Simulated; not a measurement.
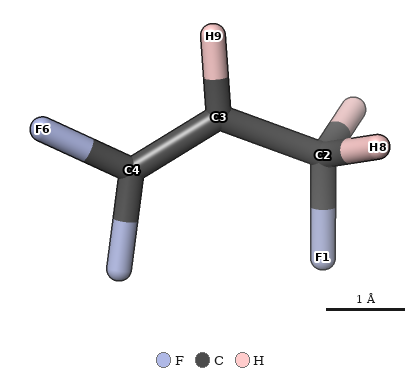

Fig. 1: The input geometry (stick view, seen at a tilt; atoms are numbered from 1 in the order of the input). Bond lengths as drawn: C–C 1.32 to 1.49 Å, C–F 1.31 to 1.37 Å and C–H 1.08 to 1.10 Å.

## Geometry relaxation of C3H3F3 (part 1 of 2)

System: C3H3F3, SMILES FCC=C(F)F.
Method: PBE-QIDH/6-31G, RKS, dispersion D3(BJ)-ATM, sfX2C.

The geometry comes from this level: PBE0-D4/def2-TZVP. Figures and captions count atoms from 1; the log counts them from 0 in places.

Input file:
```yaml
crystal:
  periodic: [false, false, false]
  atoms:
    - {symbol: F, position_ang: [-1.029400, -1.196100, -0.990200]}
    - {symbol: C, position_ang: [-0.829100, -0.794000, 0.307500]}
    - {symbol: C, position_ang: [0.205000, 0.269200, 0.429700]}
    - {symbol: C, position_ang: [0.870800, 0.859000, -0.543000]}
    - {symbol: F, position_ang: [0.761800, 0.632200, -1.826200]}
    - {symbol: F, position_ang: [1.774000, 1.795200, -0.333300]}
    - {symbol: H, position_ang: [-0.532900, -1.673700, 0.891100]}
    - {symbol: H, position_ang: [-1.788300, -0.436600, 0.700800]}
    - {symbol: H, position_ang: [0.442100, 0.602300, 1.432600]}
basis:
  gaussian: {orbitals: 6-31G}
hamiltonian: {xc: {name: PBE-QIDH}, dispersion: {method: d3bjatm, functional: pbe}, pseudopotentials: {relativity: scalar}}
correlation: {electrons: outside_noble_gas}
relax: {escape_saddle: false}
output: {orbitals: {seedname: orbitals}}
```

Machine: 1 thread of Arm Neoverse V1, 24 GiB of memory available, shared host.

Launch command:
```bash
dft run input.yaml --threads 1 --pin off --max-ram 2610MiB --events-out events.jsonl --progress --plain --runs-dir runs
```

Log:
```
The last accepted step is kept in runs//last_step.txt (removed where the run ends without a failure and the disk answers)
Functional definition: PBE-QIDH
  name "PBE-QIDH"
  parameter a = 3^(-1/3)
  parameter c = 1/3
  exchange = (1 - a)*pbe_x + a*exact_x
  correlation = (1 - c)*pbe_c + c*(mp2_os + mp2_ss)
797 factors; integrals over basis functions are off by at most 1.6e-4 eV
mean field evaluation 1: about -11285.6429 eV, gradient 3.4e1 eV
mean field evaluation 2: about -11285.6460 eV, gradient 3.4e1 eV
mean field evaluation 4: about -11288.2966 eV, gradient 1.8e0 eV
mean field evaluation 8: about -11288.3114 eV, gradient 8.2e-2 eV
mean field evaluation 16: about -11288.3114 eV, gradient 1.2e-5 eV
mean field -11288.31142742 eV, -414.8377934656 hartree, gradient 1.3e-6 eV, S^2 0.000000; 0 other end points of the search recorded, 0 dependent functions left out
6 core orbitals not correlated: weight in the atoms' cores, before any rotation towards them, 1.000 or more for the frozen orbitals, at most 0.000 for the correlated occupied ones
reference -11288.31143220 eV, -414.8377936409 hartree; 18, 18 occupied and 36, 36 virtual orbitals, 797 factors
second order -19.24616657 eV of doubles, -0.00000000 eV of singles
the calculation of the forces begins
relax step   1: F+E_penalty+E_count = -11294.87209844 eV  Δ(F+E_penalty+E_count) = +0.000e0 eV  max|allowed force component| = 2.538e0 eV/Å  Δτ_max = 0.0000 Å  (39 SCF iters, accepted)
these checks for a lower state are left out or cut short: starts, cluster_reference, orbital_swaps, neighbouring_geometries, increment
797 factors; integrals over basis functions are off by at most 1.6e-4 eV
mean field -11288.38306140 eV, -414.8404259658 hartree, gradient 1.9e-6 eV, S^2 0.000000; 0 other end points of the search recorded, 0 dependent functions left out
[... from here on the field's lines of each further geometry are left out, up to the last ...]
relax step   2: F+E_penalty+E_count = -11295.01312991 eV  Δ(F+E_penalty+E_count) = -1.410e-1 eV  max|allowed force component| = 9.105e-1 eV/Å  Δτ_max = 0.0296 Å  (38 SCF iters, accepted)
relax step   3: F+E_penalty+E_count = -11295.03887591 eV  Δ(F+E_penalty+E_count) = -2.575e-2 eV  max|allowed force component| = 1.802e-1 eV/Å  Δτ_max = 0.0169 Å  (38 SCF iters, accepted)
relax step   4: F+E_penalty+E_count = -11295.03951697 eV  Δ(F+E_penalty+E_count) = -6.411e-4 eV  max|allowed force component| = 3.692e-2 eV/Å  Δτ_max = 0.0030 Å  (40 SCF iters, accepted)
relax step   5: F+E_penalty+E_count = -11295.03968606 eV  Δ(F+E_penalty+E_count) = -1.691e-4 eV  max|allowed force component| = 5.113e-3 eV/Å  Δτ_max = 0.0152 Å  (38 SCF iters, accepted)
relax step   6: F+E_penalty+E_count = -11295.03984495 eV  Δ(F+E_penalty+E_count) = -1.589e-4 eV  max|allowed force component| = 4.753e-2 eV/Å  Δτ_max = 0.0396 Å  (37 SCF iters, accepted)
relax step   7: F+E_penalty+E_count = -11295.03983478 eV  Δ(F+E_penalty+E_count) = +1.018e-5 eV  max|allowed force component| = 8.781e-2 eV/Å  Δτ_max = 0.0418 Å  (37 SCF iters, rejected (line search))
relax step   8: F+E_penalty+E_count = -11295.04018234 eV  Δ(F+E_penalty+E_count) = -3.374e-4 eV  max|allowed force component| = 3.677e-2 eV/Å  Δτ_max = 0.0205 Å  (38 SCF iters, accepted)
relax step   9: F+E_penalty+E_count = -11295.04038258 eV  Δ(F+E_penalty+E_count) = -2.002e-4 eV  max|allowed force component| = 1.600e-1 eV/Å  Δτ_max = 0.0981 Å  (38 SCF iters, accepted)
relax step  10: F+E_penalty+E_count = -11295.04149951 eV  Δ(F+E_penalty+E_count) = -1.117e-3 eV  max|allowed force component| = 9.334e-2 eV/Å  Δτ_max = 0.0085 Å  (39 SCF iters, accepted)
relax step  11: F+E_penalty+E_count = -11295.04596543 eV  Δ(F+E_penalty+E_count) = -4.466e-3 eV  max|allowed force component| = 3.445e-2 eV/Å  Δτ_max = 0.0992 Å  (37 SCF iters, accepted)
relax step  12: F+E_penalty+E_count = -11295.04716452 eV  Δ(F+E_penalty+E_count) = -1.199e-3 eV  max|allowed force component| = 6.604e-2 eV/Å  Δτ_max = 0.0338 Å  (38 SCF iters, accepted)
relax step  13: F+E_penalty+E_count = -11295.04079309 eV  Δ(F+E_penalty+E_count) = +6.371e-3 eV  max|allowed force component| = 5.127e-1 eV/Å  Δτ_max = 0.1951 Å  (45 SCF iters, rejected (line search))
relax step  14: F+E_penalty+E_count = -11295.05016357 eV  Δ(F+E_penalty+E_count) = -2.999e-3 eV  max|allowed force component| = 2.573e-1 eV/Å  Δτ_max = 0.0975 Å  (37 SCF iters, accepted)
relax step  15: F+E_penalty+E_count = -11295.05556652 eV  Δ(F+E_penalty+E_count) = -5.403e-3 eV  max|allowed force component| = 2.572e-1 eV/Å  Δτ_max = 0.0976 Å  (38 SCF iters, accepted)
relax step  16: F+E_penalty+E_count = -11295.05974243 eV  Δ(F+E_penalty+E_count) = -4.176e-3 eV  max|allowed force component| = 2.071e-1 eV/Å  Δτ_max = 0.0334 Å  (37 SCF iters, accepted)
relax step  17: F+E_penalty+E_count = -11295.07618232 eV  Δ(F+E_penalty+E_count) = -1.644e-2 eV  max|allowed force component| = 2.666e-1 eV/Å  Δτ_max = 0.2000 Å  (45 SCF iters, accepted)
relax step  18: F+E_penalty+E_count = -11295.06691697 eV  Δ(F+E_penalty+E_count) = +9.265e-3 eV  max|allowed force component| = 6.956e-1 eV/Å  Δτ_max = 0.1584 Å  (38 SCF iters, rejected (line search))
relax step  19: F+E_penalty+E_count = -11295.06887738 eV  Δ(F+E_penalty+E_count) = +7.305e-3 eV  max|allowed force component| = 4.148e-1 eV/Å  Δτ_max = 0.0792 Å  (37 SCF iters, rejected (line search))
relax step  20: F+E_penalty+E_count = -11295.08563957 eV  Δ(F+E_penalty+E_count) = -9.457e-3 eV  max|allowed force component| = 5.154e-2 eV/Å  Δτ_max = 0.0385 Å  (38 SCF iters, accepted)
relax step  21: F+E_penalty+E_count = -11295.09643041 eV  Δ(F+E_penalty+E_count) = -1.079e-2 eV  max|allowed force component| = 6.214e-2 eV/Å  Δτ_max = 0.0999 Å  (37 SCF iters, accepted)
relax step  22: F+E_penalty+E_count = -11295.10456488 eV  Δ(F+E_penalty+E_count) = -8.134e-3 eV  max|allowed force component| = 2.921e-1 eV/Å  Δτ_max = 0.1465 Å  (38 SCF iters, accepted)
relax step  23: F+E_penalty+E_count = -11295.10460726 eV  Δ(F+E_penalty+E_count) = -4.237e-5 eV  max|allowed force component| = 3.769e-1 eV/Å  Δτ_max = 0.0869 Å  (38 SCF iters, accepted)
relax step  24: F+E_penalty+E_count = -11295.13594609 eV  Δ(F+E_penalty+E_count) = -3.134e-2 eV  max|allowed force component| = 2.043e-1 eV/Å  Δτ_max = 0.2000 Å  (44 SCF iters, accepted)
relax step  25: F+E_penalty+E_count = -11295.10926799 eV  Δ(F+E_penalty+E_count) = +2.668e-2 eV  max|allowed force component| = 1.279e0 eV/Å  Δτ_max = 0.1653 Å  (38 SCF iters, rejected (line search))
relax step  26: F+E_penalty+E_count = -11295.14402374 eV  Δ(F+E_penalty+E_count) = -8.078e-3 eV  max|allowed force component| = 1.759e-1 eV/Å  Δτ_max = 0.0817 Å  (37 SCF iters, accepted)
relax step  27: F+E_penalty+E_count = -11295.14813704 eV  Δ(F+E_penalty+E_count) = -4.113e-3 eV  max|allowed force component| = 1.951e-1 eV/Å  Δτ_max = 0.0975 Å  (37 SCF iters, accepted)
relax step  28: F+E_penalty+E_count = -11295.07906712 eV  Δ(F+E_penalty+E_count) = +6.907e-2 eV  max|allowed force component| = 1.209e0 eV/Å  Δτ_max = 0.1500 Å  (44 SCF iters, rejected (line search))
relax step  29: F+E_penalty+E_count = -11295.15201562 eV  Δ(F+E_penalty+E_count) = -3.879e-3 eV  max|allowed force component| = 6.835e-2 eV/Å  Δτ_max = 0.0750 Å  (37 SCF iters, accepted)
relax step  30: F+E_penalty+E_count = -11295.15314339 eV  Δ(F+E_penalty+E_count) = -1.128e-3 eV  max|allowed force component| = 5.232e-2 eV/Å  Δτ_max = 0.0469 Å  (37 SCF iters, accepted)
relax step  31: F+E_penalty+E_count = -11295.15334516 eV  Δ(F+E_penalty+E_count) = -2.018e-4 eV  max|allowed force component| = 2.009e-2 eV/Å  Δτ_max = 0.0203 Å  (38 SCF iters, accepted)
relax step  32: F+E_penalty+E_count = -11295.15325028 eV  Δ(F+E_penalty+E_count) = +9.487e-5 eV  max|allowed force component| = 6.269e-2 eV/Å  Δτ_max = 0.0186 Å  (37 SCF iters, rejected (line search))
6 core orbitals not correlated: weight in the atoms' cores, before any rotation towards them, 1.000 or more for the frozen orbitals, at most 0.000 for the correlated occupied ones
reference -11288.48038361 eV, -414.8440024910 hartree; 18, 18 occupied and 36, 36 virtual orbitals, 797 factors
second order -19.58638560 eV of doubles, -0.00000000 eV of singles
the calculation of the forces begins
relax step  33: F+E_penalty+E_count = -11295.15345292 eV  Δ(F+E_penalty+E_count) = -1.078e-4 eV  max|allowed force component| = 6.116e-3 eV/Å  Δτ_max = 0.0069 Å  (38 SCF iters, accepted)
797 factors; integrals over basis functions are off by at most 1.6e-4 eV
mean field evaluation 320: about -11288.4806 eV, gradient 2.3e-1 eV
```

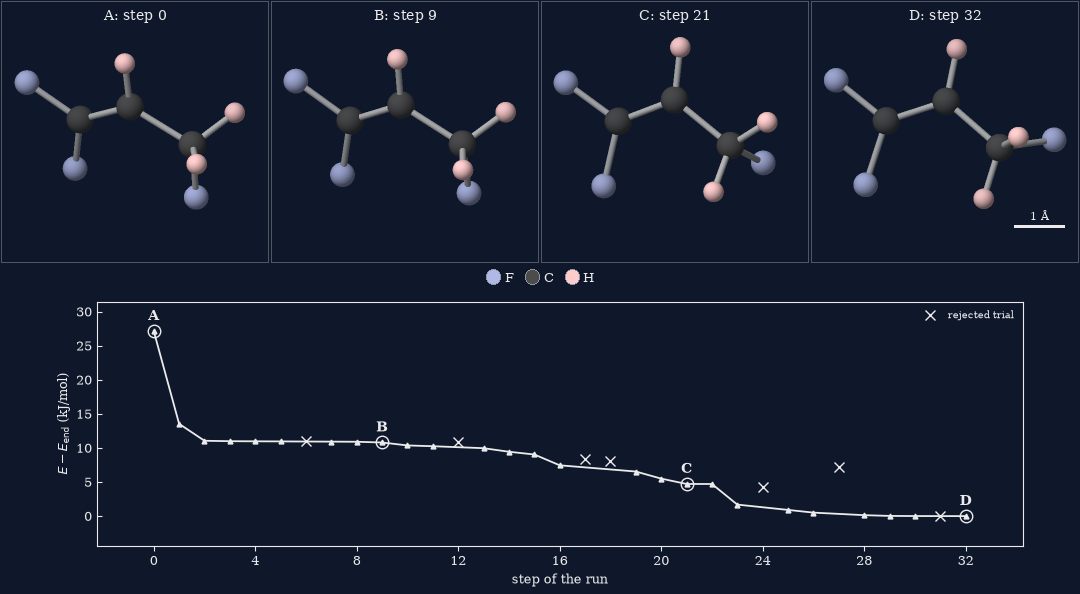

Fig. 2: Frames of the relaxation (ball-and-stick view, seen at a tilt) above the curves, on which the letters mark them (the first geometry is step 0 here and step 1 in the log).

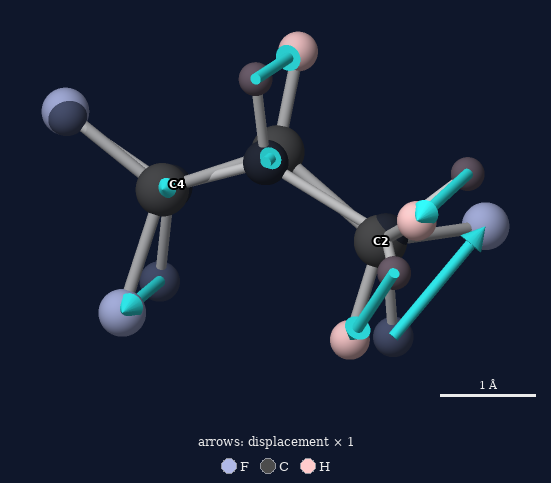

Fig. 3: Start (faint) and end (solid) with the displacements as teal arrows, at true length (ball-and-stick view, seen at a tilt). The two geometries are laid on each other by the best rigid fit. The largest move after the best rigid fit is that of F1, 1.52 Å. By element the largest moves are F 1.52 Å, H 1.38 Å, C 0.31 Å. Distances before and after: F1–C2 1.373 → 1.437 Å, C4–F5 1.308 → 1.363 Å, C4–F6 1.318 → 1.358 Å, C2–H7 1.096 → 1.088 Å. Among the angles that change: C2–C3–C4 127.6° → 123.0°, F1–C2–C3 112.8° → 109.1°, C4–C3–H9 115.8° → 118.1°. After 32 geometry steps the energy has fallen by 27.1 kJ/mol. Largest force component: 2.5 eV/Å at the start, 0.0061 eV/Å at the end. The line search rejected the trial steps at points 6, 12, 17, 18, 24, 27, 31 (counted from 0) and went back. (Atoms are counted from 1 in the order of the input.)

```
mean field -11288.48037874 eV, -414.8440023120 hartree, gradient 1.2e-6 eV, S^2 0.000000; 1 other end points of the search recorded, 0 dependent functions left out
6 core orbitals not correlated: weight in the atoms' cores, before any rotation towards them, 1.000 or more for the frozen orbitals, at most 0.000 for the correlated occupied ones
reference -11288.48038361 eV, -414.8440024910 hartree; 18, 18 occupied and 36, 36 virtual orbitals, 797 factors
second order -19.58638560 eV of doubles, -0.00000000 eV of singles
the calculation of the forces begins
Total energy: -11295.15345779 eV, -415.0892334437 hartree
Relativity: scalar
Atom 0 at    -0.448268    -2.146214    -0.061224 Å, force     0.003925    -0.006116     0.000546 eV/Å
Atom 1 at    -0.804044    -0.786368     0.236331 Å, force    -0.005659     0.000778     0.002423 eV/Å
Atom 2 at     0.433782     0.025415     0.350704 Å, force     0.000816     0.005746    -0.004012 eV/Å
Atom 3 at     0.681646     1.071283    -0.418748 Å, force     0.002937    -0.003419     0.000522 eV/Å
Atom 4 at    -0.152476     1.547157    -1.385878 Å, force    -0.000920    -0.000763     0.000670 eV/Å
Atom 5 at     1.794661     1.845279    -0.346239 Å, force    -0.001154     0.000398     0.001751 eV/Å
Atom 6 at    -1.354897    -0.810368     1.174251 Å, force    -0.000707     0.000275     0.000396 eV/Å
Atom 7 at    -1.451572    -0.433727    -0.562156 Å, force     0.001009     0.004013    -0.000483 eV/Å
Atom 8 at     1.175169    -0.254956     1.081959 Å, force    -0.000248    -0.000911    -0.001814 eV/Å
Dipole moment:    -0.178644     0.144250     0.330134 e Å
```

Trajectory as extended XYZ (Å, eV, eV/Å), 33 frames, from step=1 to step=33:
```
9
Properties=species:S:1:pos:R:3:forces:R:3 step=1 energy=-11294.87210
F    -1.0294   -1.1961   -0.9902   -0.2141  -0.5072  -1.8969
C    -0.8291   -0.7940    0.3075    0.0532   0.3550   1.9702
C     0.2050    0.2692    0.4297   -0.0245   0.0107   0.4457
C     0.8708    0.8590   -0.5430   -1.2196  -1.0914   1.6373
F     0.7618    0.6322   -1.8262   -0.3008  -0.5341  -2.5382
F     1.7740    1.7952   -0.3333    1.6596   1.7327   0.5174
H    -0.5329   -1.6737    0.8911   -0.0272   0.1403  -0.0464
H    -1.7883   -0.4366    0.7008    0.1428  -0.0292  -0.0208
H     0.4421    0.6023    1.4326   -0.0695  -0.0768  -0.0683
9
Properties=species:S:1:pos:R:3:forces:R:3 step=2 energy=-11295.01313
F    -1.0231   -1.1937   -1.0134   -0.0996  -0.2097  -0.6997
C    -0.8315   -0.7951    0.3171    0.0622   0.2032   0.9105
C     0.2036    0.2685    0.4405    0.0667   0.0674   0.0400
C     0.8679    0.8561   -0.5399   -0.5449  -0.4937   0.6284
F     0.7519    0.6205   -1.8515   -0.0805  -0.1593  -0.8637
F     1.7913    1.8132   -0.3298    0.6009   0.6248   0.1732
H    -0.5362   -1.6731    0.8971   -0.0139   0.0153  -0.0927
H    -1.7885   -0.4381    0.7066    0.0291  -0.0261  -0.0869
H     0.4385    0.5992    1.4423   -0.0200  -0.0219  -0.0091
9
Properties=species:S:1:pos:R:3:forces:R:3 step=3 energy=-11295.03888
F    -1.0178   -1.1913   -1.0226   -0.0296  -0.0504  -0.1184
C    -0.8318   -0.7937    0.3288    0.0386   0.0708   0.1802
C     0.2046    0.2702    0.4482    0.0124   0.0102  -0.0128
C     0.8645    0.8536   -0.5375   -0.0920  -0.0938   0.0358
F     0.7444    0.6133   -1.8649    0.0205   0.0200  -0.0406
F     1.8017    1.8228   -0.3296    0.0388   0.0415   0.0100
H    -0.5390   -1.6785    0.8951   -0.0004   0.0022  -0.0293
H    -1.7937   -0.4402    0.7027    0.0063  -0.0054  -0.0300
H     0.4410    0.6013    1.4489    0.0054   0.0048   0.0052
9
Properties=species:S:1:pos:R:3:forces:R:3 step=4 energy=-11295.03952
F    -1.0185   -1.1941   -1.0235   -0.0008  -0.0039  -0.0093
C    -0.8315   -0.7929    0.3311    0.0136   0.0189   0.0369
C     0.2051    0.2701    0.4490   -0.0024  -0.0063  -0.0047
C     0.8640    0.8524   -0.5374   -0.0275  -0.0177  -0.0220
F     0.7442    0.6151   -1.8664    0.0155   0.0147   0.0155
F     1.8018    1.8232   -0.3288   -0.0013  -0.0052   0.0020
H    -0.5393   -1.6788    0.8952   -0.0015  -0.0006  -0.0080
H    -1.7945   -0.4394    0.7006    0.0004  -0.0019  -0.0097
H     0.4428    0.6018    1.4492    0.0040   0.0020  -0.0007
9
Properties=species:S:1:pos:R:3:forces:R:3 step=5 energy=-11295.03969
F    -1.0080   -1.2048   -1.0214    0.0021   0.0005   0.0050
C    -0.8316   -0.7925    0.3323    0.0002  -0.0020  -0.0025
C     0.2075    0.2672    0.4486   -0.0051  -0.0011   0.0048
C     0.8607    0.8543   -0.5385   -0.0015  -0.0042   0.0014
F     0.7355    0.6263   -1.8679    0.0022   0.0050  -0.0033
F     1.8021    1.8214   -0.3273   -0.0012  -0.0015  -0.0027
H    -0.5471   -1.6748    0.9055   -0.0004   0.0010  -0.0013
H    -1.7972   -0.4336    0.6890   -0.0014   0.0002  -0.0030
H     0.4521    0.5940    1.4488    0.0051   0.0021   0.0015
9
Properties=species:S:1:pos:R:3:forces:R:3 step=6 energy=-11295.03984
F    -0.9800   -1.2323   -1.0160    0.0044   0.0084   0.0369
C    -0.8321   -0.7916    0.3339   -0.0329  -0.0407  -0.0475
C     0.2135    0.2602    0.4485    0.0106   0.0026   0.0164
C     0.8553    0.8570   -0.5403    0.0047   0.0455   0.0351
F     0.7105    0.6552   -1.8712   -0.0106  -0.0206  -0.0120
F     1.8029    1.8175   -0.3248    0.0100  -0.0042  -0.0125
H    -0.5673   -1.6639    0.9318   -0.0064   0.0194  -0.0056
H    -1.8044   -0.4187    0.6584    0.0183  -0.0070  -0.0036
H     0.4757    0.5741    1.4486    0.0019  -0.0035  -0.0072
9
Properties=species:S:1:pos:R:3:forces:R:3 step=7 energy=-11295.03983 accepted=F
F    -0.9499   -1.2609   -1.0106    0.0049   0.0240   0.0878
C    -0.8326   -0.7908    0.3345   -0.0814  -0.0630  -0.0664
C     0.2179    0.2555    0.4493    0.0177   0.0153   0.0206
C     0.8446    0.8657   -0.5414    0.0796   0.0139   0.0488
F     0.6836    0.6829   -1.8735   -0.0365  -0.0119   0.0164
F     1.8091    1.8094   -0.3235   -0.0185   0.0083  -0.0272
H    -0.5868   -1.6518    0.9583   -0.0156   0.0553  -0.0300
H    -1.8121   -0.4058    0.6263    0.0587  -0.0311  -0.0190
H     0.5001    0.5533    1.4495   -0.0089  -0.0109  -0.0312
9
Properties=species:S:1:pos:R:3:forces:R:3 step=8 energy=-11295.04018
F    -0.9649   -1.2459   -1.0133    0.0017   0.0046   0.0272
C    -0.8324   -0.7913    0.3332   -0.0330  -0.0314  -0.0231
C     0.2163    0.2577    0.4495    0.0092   0.0077   0.0071
C     0.8508    0.8613   -0.5401    0.0218   0.0208   0.0368
F     0.6960    0.6675   -1.8712   -0.0155  -0.0112  -0.0045
F     1.8059    1.8146   -0.3254    0.0004   0.0014  -0.0146
H    -0.5775   -1.6576    0.9442   -0.0057   0.0236  -0.0104
H    -1.8077   -0.4124    0.6422    0.0226  -0.0087  -0.0095
H     0.4875    0.5636    1.4498   -0.0017  -0.0067  -0.0089
9
Properties=species:S:1:pos:R:3:forces:R:3 step=9 energy=-11295.04038
F    -0.8937   -1.3119   -0.9998   -0.0122   0.0352   0.1421
C    -0.8336   -0.7895    0.3311   -0.0970  -0.0759   0.0461
C     0.2315    0.2436    0.4537    0.0258   0.0410  -0.0095
C     0.8350    0.8757   -0.5394    0.0335  -0.0087   0.0239
F     0.6261    0.7290   -1.8719   -0.0064   0.0062   0.1238
F     1.8151    1.8047   -0.3276   -0.0364  -0.0168  -0.0462
H    -0.6278   -1.6274    1.0045   -0.0442   0.1305  -0.1297
H    -1.8226   -0.3793    0.5638    0.1600  -0.0814  -0.0694
H     0.5439    0.5126    1.4546   -0.0231  -0.0300  -0.0811
```

Time and hardware: the run behind this (9 atoms in its input) took 3.7 min (wall time) on one thread of Arm Neoverse V1. The machine was shared with other jobs. The program was a development build.
